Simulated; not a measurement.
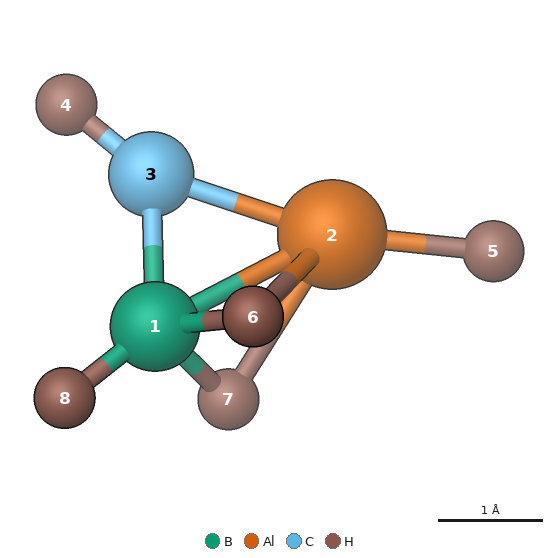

Orthographic view. Depth is shown by fading: the farther an atom, the more it takes the colour of the background. The species is neutral and a spin doublet. The computed structure is the end point of a PBE0-D4/def2-TZVP optimisation. No frequency run is at hand to confirm it as a minimum.

Write a Z-matrix (Å, degrees) in the order of the atom numbers, with these reference atoms: 2 to 1; 3 to 1, 2; 4 to 3, 1, 2; 5 to 2, 1, 3; 6 to 1, 3, 4; 7 to 1, 6, 2; 8 to 1, 6, 2.

```
B  
Al   1   2.030
C    1   1.614   2    59.4
H    3   1.077   1   131.3   2  -179.9
H    2   1.570   1   144.8   3   180.0
H    1   1.305   3   103.6   4  -130.4
H    1   1.305   6    95.1   2    59.1
H    1   1.194   6   108.7   2   170.8
```

The PBE0-D4/def2-TZVP run behind this (8 atoms in its input) took 38 s on 2 threads of Intel Xeon Platinum 8175M. The host was shared, and the program was a development build.
